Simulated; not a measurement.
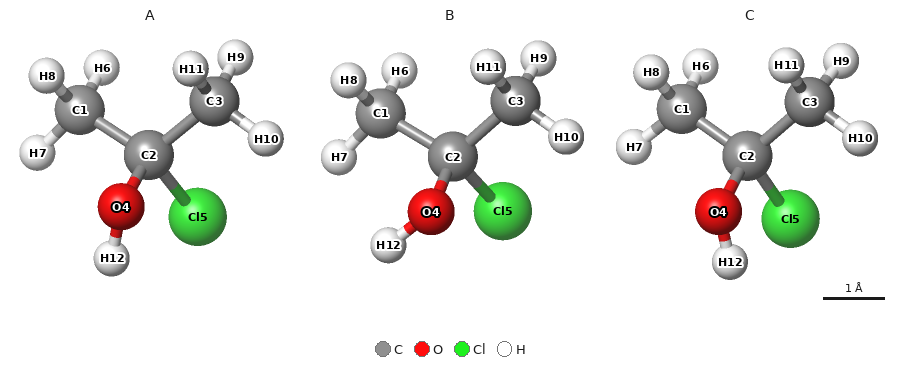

3 geometries from one relaxation of C₃H₇ClO (coarse preliminary run), in shuffled order. Style: ball-and-stick. Shown at a tilt.

The start comes from a force field.

Theory: RKS PBE-D4/def2-SVP. Set-up: force threshold 0.03 eV/Å; at most 200 steps.

Q: Order the frames from highest to lowest energy.

A: C, A, B. They are steps 0, 5, 11, at +13.2 kcal/mol, +2.41 kcal/mol relative to the last. The energy falls by 13.2 kcal/mol in 10 accepted moves (11 points after the start). Largest force component: 3.5 eV/Å at the start, 0.024 eV/Å at the end. The line search rejected the trial step at point 10 of the run, counted from 0. The atom that moves furthest after the best rigid fit is H12 (0.75 Å). By element the largest moves are H 0.75 Å, Cl 0.28 Å, O 0.21 Å, C 0.10 Å. Near-neighbour distances that change, for instance: C2–Cl5 1.784 → 1.896 Å, C1–C2 1.454 → 1.525 Å, O4–H12 0.916 → 0.977 Å, C1–H8 1.065 → 1.110 Å. Bond angles that change, for instance: O4–C2–Cl5 103.2° → 109.2°, H9–C3–H10 104.2° → 109.2°, C2–C1–H8 114.1° → 109.2°. Among other motions, groups turn about C2–O4 by about 65°.

Timing: the run behind this (12 atoms in its input) took 14 s on 4 threads of Arm Neoverse V2. Command: `dft run in.yaml --threads 4 --pin off --events-out ev --progress --plain --max-ram 10444MiB`. The host was shared with other jobs. The program was a development build.
